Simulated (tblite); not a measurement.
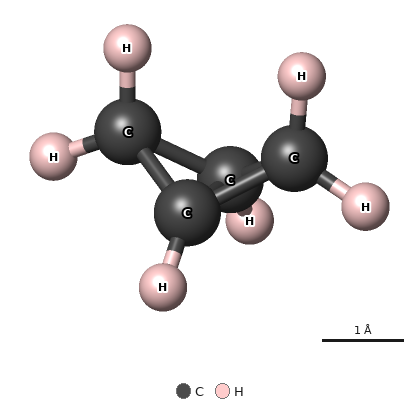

*The structure as given in the input (ball-and-stick view, seen at a tilt).*

Bond lengths as drawn: C–C 1.48 to 1.50 Å and C–H 1.07 to 1.08 Å.

# C4H6: molecular dynamics

The run: molecular dynamics of C4H6. Method and program: GFN2-xTB Langevin dynamics, gas phase (tblite 0.8.0).

Input:
```
{"job": {"dt": 1.5, "steps": 8000, "equilibration": 400, "friction": 0.005, "h_mass": 4.0, "temperature": 100, "xc": "GFN2-xTB", "basis": "xTB", "kind": "md"}, "charge": 0, "multiplicity": 1}
C      1.141605     0.180953    -0.003513
C     -0.024942    -0.416935    -0.723380
C     -1.070325     0.416610    -0.053506
C     -0.047660    -0.317472     0.754125
H      2.055045    -0.398534     0.049365
H      1.308732     1.250562    -0.073039
H     -0.094532    -1.218491    -1.426096
H     -1.005325     1.497117    -0.125171
H     -2.086734     0.042752    -0.044377
H     -0.140334    -1.017943     1.555480
```

The first line tells a small driver script what to run in tblite; the rest is the geometry in Å.

Hardware: 1 CPU thread, shared host.

Run as:
```bash
OMP_NUM_THREADS=1 python <driver script> task.json out
```

The program's output:
```
t/fs     T/K   E - E0/eV
     0.0     77.1    -0.0000
   525.0    107.0     0.0997
  1050.0     94.2     0.0627
  1575.0     97.7     0.0724
  2100.0    142.5     0.1569
  2625.0     86.4     0.1180
  3150.0     66.2     0.1580
  3675.0    150.5     0.1176
  4200.0     65.2     0.1050
  4725.0    110.0     0.1223
  5250.0     83.0     0.1053
  5775.0     85.0     0.1189
  6300.0    101.9     0.1674
  6825.0    125.7     0.1163
  7350.0    104.9     0.0990
  7875.0     87.5     0.0850
  8400.0     95.6     0.0928
  8925.0     97.9     0.1211
  9450.0     93.1     0.1324
  9975.0     91.5     0.1071
 10500.0     96.1     0.0966
 11025.0     63.7     0.1407
 11550.0    134.0     0.0711
 12075.0     75.4     0.1116
 12600.0     92.5     0.0880
```

Trajectory as extended XYZ (Å, eV, eV/Å), 21 of the 25 frames kept, from step=0 to step=8400:
```
10
Properties=species:S:1:pos:R:3:forces:R:3 step=0 time_fs=0.0 energy=-313.94229 temperature=77.1
C     1.1416    0.1810   -0.0035   -0.0010  -0.0010   0.0010
C    -0.0249   -0.4169   -0.7234    0.0010   0.0000   0.0000
C    -1.0703    0.4166   -0.0535    0.0010  -0.0010   0.0020
C    -0.0477   -0.3175    0.7541   -0.0020   0.0000  -0.0020
H     2.0550   -0.3985    0.0494    0.0020   0.0010   0.0010
H     1.3087    1.2506   -0.0730    0.0010   0.0000   0.0000
H    -0.0945   -1.2185   -1.4261    0.0000  -0.0020  -0.0010
H    -1.0053    1.4971   -0.1252    0.0000   0.0000   0.0000
H    -2.0867    0.0428   -0.0444   -0.0020   0.0000   0.0010
H    -0.1403   -1.0179    1.5555    0.0000   0.0020  -0.0020
10
Properties=species:S:1:pos:R:3:forces:R:3 step=350 time_fs=525.0 energy=-313.84258 temperature=107.0
C     1.2125    0.4647   -0.2398    0.2830   0.4320   0.2650
C     0.0372   -0.4187   -0.3749   -1.1020  -0.5280   0.1280
C    -0.9824    0.4975    0.2862    1.1900  -0.1360  -0.1340
C     0.3280    0.1589    0.9512    0.0800   0.5080   0.0560
H     2.1926    0.0251   -0.2169    0.2790  -0.4330  -0.0110
H     1.2892    1.4379   -0.7431   -0.5770  -0.1900   0.4030
H    -0.1082   -1.4419   -0.6850    0.1920   0.3250  -0.1070
H    -1.1303    1.4912   -0.1219    0.0340  -0.0540   0.0320
H    -1.8541    0.0638    0.7324   -0.3510  -0.1910  -0.0320
H     0.5396   -0.2445    1.9385   -0.0280   0.2680  -0.5990
10
Properties=species:S:1:pos:R:3:forces:R:3 step=700 time_fs=1050.0 energy=-313.87960 temperature=94.2
C     1.3575    0.2000   -1.4522    0.3620   0.1060   0.6510
C    -0.0048    0.0204   -0.8943    0.0260   0.9500   0.0150
C    -0.3697    1.4878   -0.8157    0.0440  -0.6820   0.2210
C     0.9217    1.0079   -0.2437    0.0690  -0.5980  -0.2860
H     2.0689   -0.5859   -1.2165    0.0410  -0.0260  -0.2090
H     1.5480    0.6799   -2.4053   -0.2320   0.0520   0.0570
H    -0.5127   -0.8278   -0.5039   -0.1050  -0.1930  -0.0530
H    -0.3666    2.1104   -1.6927    0.0690   0.0060  -0.2960
H    -1.1779    1.7111   -0.1382   -0.0700   0.2190   0.1960
H     1.3563    1.0205    0.7434   -0.2060   0.1660  -0.2950
10
Properties=species:S:1:pos:R:3:forces:R:3 step=1400 time_fs=2100.0 energy=-313.78538 temperature=142.5
C     0.2684    0.2695   -1.7808   -0.9140   0.1370  -0.7860
C    -0.0614   -0.1487   -0.4015    0.6110  -0.8080   1.2190
C    -0.4200    1.1940    0.1174   -0.7100   0.4200   0.4010
C     0.8402    0.9989   -0.6358    1.2410   0.7910   0.2230
H     0.8763   -0.4118   -2.3698   -0.0550   0.3350  -0.0280
H    -0.5401    0.7980   -2.2921    0.2120  -0.3300  -0.4260
H     0.0328   -1.0838    0.1114    0.0960  -0.0320  -0.0650
H    -1.2899    1.6338   -0.3389   -0.1610   0.5010  -0.3150
H    -0.3724    1.4505    1.1817    0.1490  -0.4080  -0.3050
H     1.8343    1.4019   -0.4511   -0.4690  -0.6070   0.0820
10
Properties=species:S:1:pos:R:3:forces:R:3 step=1750 time_fs=2625.0 energy=-313.82428 temperature=86.4
C     0.1251   -0.0451   -2.1136   -0.1650  -0.0130   0.7160
C     0.0262   -0.5906   -0.6985    0.0450  -0.3080  -0.5550
C    -0.2161    0.7031   -0.0214    0.0050   0.2180  -0.4410
C     0.9230    0.5537   -0.9872   -0.6850  -0.4220   0.2130
H     0.6886   -0.6195   -2.8426   -0.1880   0.0000   0.0650
H    -0.7366    0.4966   -2.5313    0.4220  -0.1730   0.1990
H     0.0249   -1.5543   -0.2225    0.3610   0.0170  -0.4440
H    -1.0273    1.2885   -0.3988   -0.5700   0.4240   0.2760
H    -0.0264    0.7298    1.0422    0.0300   0.2560  -0.0350
H     1.9401    0.7845   -0.8733    0.7450   0.0020   0.0070
10
Properties=species:S:1:pos:R:3:forces:R:3 step=2100 time_fs=3150.0 energy=-313.78428 temperature=66.2
C     0.2969    0.3397   -1.2589    0.0140  -0.5300  -0.1840
C    -0.6273   -0.5288   -0.4666    0.4460   1.3930   0.3030
C    -0.8826    0.5261    0.5648   -0.8610  -0.1840   1.0700
C     0.4917    0.1645    0.2121    1.3050  -0.6970   0.0570
H     0.9884   -0.1305   -1.9382    0.1780  -0.1660  -0.0760
H    -0.1013    1.2572   -1.6467   -0.0390   0.4940  -0.0610
H    -1.0757   -1.4566   -0.5442   -0.1880  -1.3210  -0.2420
H    -1.1851    1.4878    0.1870   -0.5530   0.2730   0.3850
H    -1.2873    0.1735    1.5471    0.2890   0.6210  -0.9050
H     1.3708   -0.1271    0.7872   -0.5900   0.1170  -0.3460
10
Properties=species:S:1:pos:R:3:forces:R:3 step=2450 time_fs=3675.0 energy=-313.82473 temperature=150.5
C    -0.4326   -0.3689   -1.1814   -0.0710  -0.2810  -0.2600
C    -1.7837   -0.5217   -0.5761   -0.7900  -0.0900   0.4440
C    -1.7530    0.8113    0.1206   -0.9370   0.2480  -0.2460
C    -0.6470   -0.1165    0.2647    0.9860  -0.3350   0.0130
H     0.0120   -1.3206   -1.4201    0.4770   0.0590  -0.3520
H    -0.2257    0.4735   -1.8366   -0.0100  -0.2480  -0.0680
H    -2.4814   -1.3447   -0.5107    0.2670   0.3350  -0.1530
H    -1.6366    1.6635   -0.4976    0.1620   0.8410  -0.5590
H    -2.3930    1.0106    0.9510   -0.4040  -0.1300   0.4920
H    -0.1339   -0.4730    1.1051    0.3190  -0.3980   0.6890
10
Properties=species:S:1:pos:R:3:forces:R:3 step=2800 time_fs=4200.0 energy=-313.83726 temperature=65.2
C    -0.6402   -0.7211   -0.7539   -1.1480   0.8410   0.9890
C    -2.0435   -0.2065   -0.4138    1.7550   0.1820   0.3120
C    -1.5349    0.8341    0.5504    0.3570   0.5260  -0.5000
C    -1.0965   -0.5880    0.6634    0.0840   0.4480  -0.0880
H    -0.5664   -1.6956   -1.1317    0.1610  -1.0890  -0.5820
H     0.1056   -0.0226   -1.0807    0.1170   0.1880  -0.3450
H    -2.9967   -0.5834   -0.6300   -0.6600  -0.0720  -0.3580
H    -0.7983    1.5845    0.1706   -0.6330  -0.6050   0.2760
H    -2.2111    1.2592    1.2794   -0.0470  -0.1360   0.0510
H    -1.1252   -1.2564    1.4835    0.0130  -0.2830   0.2440
10
Properties=species:S:1:pos:R:3:forces:R:3 step=3500 time_fs=5250.0 energy=-313.83695 temperature=83.0
C     0.1965   -1.3325    0.5404    0.6670   0.2650  -0.3350
C    -1.0145   -0.9766   -0.2882    0.1620   0.1380   0.5010
C    -1.7402   -0.2723    0.8225   -0.3750  -0.3900  -0.1350
C    -1.1888   -1.6605    1.0053    0.1030  -0.1060   0.1440
H     0.9200   -2.0977    0.1792   -0.9600   0.3160   0.2440
H     0.7572   -0.5127    1.0168   -0.3880  -0.2710  -0.0560
H    -1.2575   -1.1358   -1.3034   -0.1270  -0.1890  -0.3820
H    -1.2484    0.5501    1.2830    0.5300   0.4960   0.4720
H    -2.8214   -0.0853    0.8177    0.3620  -0.4950  -0.3520
H    -1.6188   -2.5824    1.3534    0.0250   0.2360  -0.1010
10
Properties=species:S:1:pos:R:3:forces:R:3 step=3850 time_fs=5775.0 energy=-313.82338 temperature=85.0
C    -0.2287   -2.3238    1.1723    0.6050  -0.0620   0.5280
C    -1.1478   -2.2173    0.0047    0.3710   0.1640  -0.7930
C    -1.6761   -0.8275    0.3172    0.2060   0.0840  -0.4250
C    -1.6563   -1.9280    1.3360   -0.2920   0.5860   0.2500
H     0.0448   -3.2966    1.5945   -0.1880   0.0870  -0.4670
H     0.6037   -1.6319    1.2915   -0.3190   0.2490   0.0330
H    -1.2551   -2.8803   -0.8333   -0.3600   0.0880   0.2090
H    -0.9960    0.0399    0.4005   -0.1940  -0.6540   0.0490
H    -2.6284   -0.5259   -0.1571    0.4840  -0.3810   0.4140
H    -2.4066   -2.3010    1.9832   -0.3130  -0.1600   0.2020
10
Properties=species:S:1:pos:R:3:forces:R:3 step=4200 time_fs=6300.0 energy=-313.77492 temperature=101.9
C     0.2936   -2.0803    1.4443   -0.8820   0.8370  -0.8080
C    -0.9415   -2.3944    0.5947    0.7560  -1.0800   0.9370
C    -1.5674   -1.0666    0.6128    0.8580   1.5360   0.1870
C    -1.0948   -1.6590    1.9024    0.1300  -0.9780   0.6490
H     0.7968   -2.8853    1.9836   -0.2600   0.2510  -0.2570
H     0.9799   -1.3039    1.0392   -0.4510  -0.5340   0.4220
H    -1.2807   -3.3502    0.2002    0.1090   0.5480   0.2810
H    -0.9944   -0.1723    0.2866   -0.3260  -0.5930  -0.1660
H    -2.6195   -0.9720    0.4206   -0.2850  -0.0820   0.0480
H    -1.5677   -1.8389    2.8927    0.3520   0.0960  -1.2910
10
Properties=species:S:1:pos:R:3:forces:R:3 step=4550 time_fs=6825.0 energy=-313.82601 temperature=125.7
C     0.7370   -1.3208    1.3881   -0.5180   0.3770  -0.6890
C    -0.5384   -2.0724    1.1289    0.6110   0.3480  -0.0670
C    -1.3850   -0.8637    0.8941    0.6080  -0.5600   0.3570
C    -0.5082   -1.0063    2.1442   -0.9030   0.2870  -0.4560
H     1.5113   -1.7994    1.9232    0.7210  -0.5020   0.3810
H     1.0882   -0.6539    0.5954   -0.0540   0.0240   0.3490
H    -0.7250   -3.1048    1.0286   -0.1750  -0.5340   0.2070
H    -1.0778   -0.2176    0.0670   -0.2700   0.0910   0.4800
H    -2.4396   -1.0724    0.9951   -0.1490   0.4400  -0.0160
H    -0.7421   -0.9388    3.2004    0.1290   0.0290  -0.5460
10
Properties=species:S:1:pos:R:3:forces:R:3 step=4900 time_fs=7350.0 energy=-313.84329 temperature=104.9
C     0.5884   -1.5268    1.8103    0.8670   0.2320  -0.3050
C    -0.3699   -2.6870    1.6951    0.3410   0.1830  -0.3500
C    -1.5733   -1.9155    2.1382    0.3130   0.7390  -0.7330
C    -0.3084   -1.8885    2.9220   -0.3050   0.4410   0.0410
H     1.6626   -1.7158    1.9608   -0.4820  -0.1630  -0.1760
H     0.4411   -0.5975    1.2570   -0.2290  -0.2500   0.0090
H    -0.2161   -3.6979    1.3808   -0.0280   0.0240   0.1620
H    -1.9176   -1.0445    1.5471    0.2980  -0.4760   0.4420
H    -2.3395   -2.4673    2.6069   -0.9950  -0.5000   0.1760
H    -0.1579   -2.0263    3.9507    0.2200  -0.2310   0.7330
10
Properties=species:S:1:pos:R:3:forces:R:3 step=5600 time_fs=8400.0 energy=-313.84953 temperature=95.6
C    -0.0358   -1.4252    3.3891    1.0470   0.9080   1.0650
C    -0.8100   -2.2113    2.4300   -0.5890  -0.5340  -0.4880
C    -2.1548   -1.8814    3.0173   -0.4840   0.0510  -0.6830
C    -1.0708   -2.3696    3.8920    0.1410  -0.9540   0.4320
H     1.0016   -1.6862    3.6527   -0.4040   0.1600  -0.4730
H    -0.2396   -0.3433    3.4700    0.1490  -0.4920   0.0000
H    -0.5563   -2.9063    1.6564    0.0970   0.0760   0.0600
H    -2.4398   -0.8278    3.0300   -0.0070  -0.2170   0.2100
H    -2.9835   -2.5535    2.7813    0.1950   0.1900   0.0940
H    -0.9806   -3.2793    4.4927   -0.1450   0.8120  -0.2170
10
Properties=species:S:1:pos:R:3:forces:R:3 step=5950 time_fs=8925.0 energy=-313.82121 temperature=97.9
C     0.2236   -1.5921    3.1156   -0.9820  -0.1740   0.2890
C    -0.7859   -2.1300    2.1845   -0.7730  -0.7400  -0.2390
C    -2.0280   -1.5332    2.7763    1.1260   0.9930   0.3110
C    -1.0241   -2.2473    3.6718   -0.0850   0.7380  -1.3240
H     1.1244   -2.1632    3.2052    0.4640   0.0910   0.1010
H     0.2743   -0.5281    3.1946    0.3700   0.4830   0.1540
H    -0.7000   -2.8897    1.4307    0.0320   0.0800   0.0370
H    -2.0640   -0.4168    2.7977    0.0030  -0.8550   0.2220
H    -2.9939   -1.9633    2.5732    0.0150  -0.2560   0.0240
H    -1.1098   -3.1218    4.2520   -0.1700  -0.3610   0.4250
10
Properties=species:S:1:pos:R:3:forces:R:3 step=6300 time_fs=9450.0 energy=-313.80991 temperature=93.1
C     0.2322   -1.6802    3.3543    0.8570   1.0400  -0.3030
C    -0.6596   -2.5728    2.5444   -0.0090   0.0610   0.1380
C    -1.9369   -2.0944    3.2008    0.9650   1.0000  -0.1720
C    -0.7788   -2.5271    4.0264    0.5210  -0.8500   0.5830
H     1.3079   -1.9288    3.3768   -0.6420  -0.1090   0.2100
H     0.1110   -0.5734    3.3535   -0.1520  -0.7390  -0.1350
H    -0.3526   -3.2700    1.7687   -0.5330   0.2310   0.5360
H    -2.0920   -1.0047    3.1743   -0.2780  -0.4510  -0.1010
H    -2.8169   -2.6837    3.2110   -0.5580  -0.4430  -0.1900
H    -0.6644   -3.2167    4.8609   -0.1720   0.2600  -0.5670
10
Properties=species:S:1:pos:R:3:forces:R:3 step=6650 time_fs=9975.0 energy=-313.83518 temperature=91.5
C    -0.1735   -1.8653    2.9869    0.6380  -0.3680   0.6560
C    -0.6556   -3.1447    2.3943    0.2180   0.2320  -1.4570
C    -1.9861   -3.1096    3.0628   -0.5330  -0.4990   0.5050
C    -0.7130   -2.9952    3.8295    0.5530   0.3330   0.8400
H     0.9085   -1.6897    3.0607   -0.5150   0.0370  -0.2250
H    -0.7915   -0.9980    2.8805   -0.0220   0.4700  -0.0130
H    -0.1626   -3.7274    1.6403   -0.3090  -0.2410   0.2030
H    -2.6367   -2.2281    3.0109    0.2420  -0.3660  -0.1720
H    -2.5145   -4.0538    3.2155   -0.0240   0.2760  -0.3160
H    -0.2637   -3.5329    4.6435   -0.2480   0.1260  -0.0210
10
Properties=species:S:1:pos:R:3:forces:R:3 step=7000 time_fs=10500.0 energy=-313.84566 temperature=96.1
C     0.1403   -2.6473    2.9237    0.7950   1.1190   0.3720
C    -0.1861   -3.7530    1.9983    0.2870   0.0860  -0.0080
C    -1.0309   -4.5227    2.9340    0.1860  -1.6540  -0.1370
C     0.3203   -4.0450    3.3686   -0.0180  -0.5210   0.2250
H     1.0786   -2.0973    2.7214   -0.6210  -0.1060   0.1080
H    -0.6296   -2.0475    3.3953   -0.0800   0.0730  -0.1800
H     0.1920   -3.9248    1.0234   -0.0020  -0.2240  -0.3350
H    -1.9581   -4.1689    3.3327   -0.2290   0.5510   0.2200
H    -1.0887   -5.6114    2.7327   -0.0420   0.5360   0.0970
H     1.1482   -4.5604    3.8344   -0.2770   0.1380  -0.3620
10
Properties=species:S:1:pos:R:3:forces:R:3 step=7700 time_fs=11550.0 energy=-313.87123 temperature=134.0
C    -0.6089   -2.7098    2.1715   -0.4570   0.0070   0.0500
C    -0.1932   -3.8782    1.3357   -0.3290  -0.0780   0.4380
C    -0.3141   -4.8728    2.4557   -0.3310  -0.8970   0.1570
C     0.4665   -3.6277    2.6234    0.0800   0.2240   0.3670
H    -0.3872   -1.6969    1.8670    0.1350  -0.0500  -0.0790
H    -1.5574   -2.8254    2.6738   -0.2650   0.2840   0.0890
H     0.1284   -3.9418    0.3359    0.1410  -0.1540  -0.5360
H    -1.2584   -5.0499    3.0123    0.4690   0.4480  -0.5050
H     0.2438   -5.8058    2.3741    0.0010   0.1570  -0.1090
H     1.4458   -3.4410    2.9639    0.5570   0.0590   0.1260
10
Properties=species:S:1:pos:R:3:forces:R:3 step=8050 time_fs=12075.0 energy=-313.83073 temperature=75.4
C    -0.5275   -2.8185    2.5883   -0.4130  -0.6890  -0.4180
C    -0.5640   -3.7907    1.4019    0.0390   0.6230   1.4510
C    -1.0469   -4.9506    2.2227   -0.0640   0.0260  -0.4320
C     0.1443   -4.1680    2.6599   -0.9600   1.0520  -0.1300
H     0.0706   -1.9316    2.4761    0.2790   0.1060   0.0220
H    -1.4199   -2.6335    3.2143    0.3430  -0.2490  -0.6050
H    -0.2340   -3.7046    0.3898   -0.1480   0.0760   0.0170
H    -2.0140   -4.8912    2.7363    0.4780   0.0400  -0.0810
H    -0.8422   -5.8953    1.7539   -0.0990  -0.5200   0.1420
H     1.1320   -4.3636    2.9611    0.5460  -0.4660   0.0340
10
Properties=species:S:1:pos:R:3:forces:R:3 step=8400 time_fs=12600.0 energy=-313.85429 temperature=92.5
C    -1.8673   -3.0294    2.7138    0.0420  -0.6860  -0.2220
C    -0.6866   -3.4003    1.8399   -1.1760  -0.0490   0.0380
C    -1.1278   -4.8197    1.6494   -0.4780  -0.2440  -0.5980
C    -1.0232   -4.2292    3.0035    0.1660  -0.1730   0.4060
H    -1.7357   -2.2115    3.3974   -0.2250   0.3370  -0.0080
H    -2.8921   -3.2491    2.3691    0.5600   0.4820   0.0960
H     0.1448   -2.8411    1.5126    0.3640   0.2020  -0.1900
H    -2.1161   -5.0625    1.2474    0.0220   0.4160   0.1070
H    -0.4391   -5.5542    1.2832    0.6390  -0.1640   0.1720
H    -0.4935   -4.5248    3.8764    0.0870  -0.1220   0.1980
```

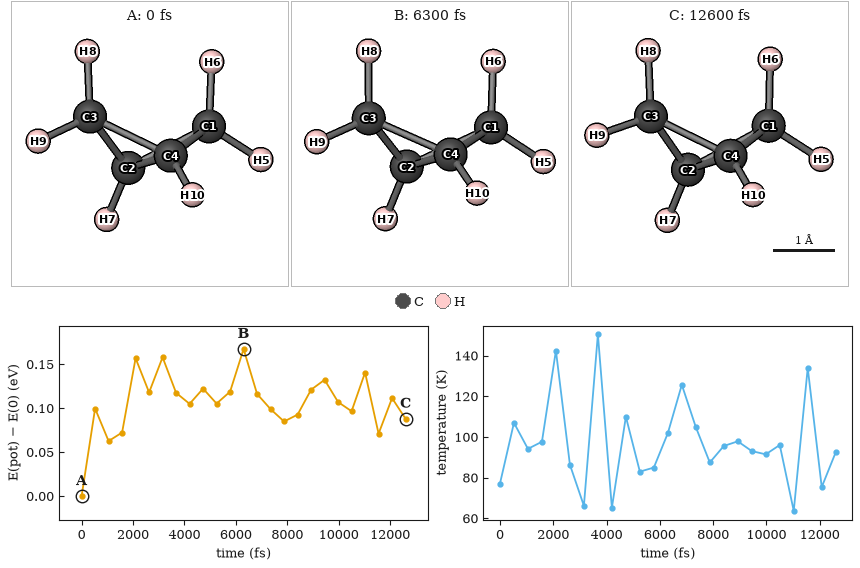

*Frames of the molecular dynamics (ball-and-stick, seen at a tilt) above the curves, on which the letters mark them.*

The trajectory kept here has 25 frames over 12600 fs. The temperature starts at 77 K, ranges from 64 to 150 K and averages 97 K over the second half. The potential energy ends 0.088 eV above its first value. After an unweighted best fit of the last frame on the first, the root-mean-square displacement is 0.04 Å, and H9 has moved furthest (0.08 Å).

Summary:

```tsv
quantity	value
outcome	finished
mean temperature over the second half	97 K
trajectory	25 frames kept, 12600 fs
wall time	17 s
peak memory	0.36 GiB
```

Hardware used: one thread of Arm Neoverse V2. The machine was shared with other jobs.
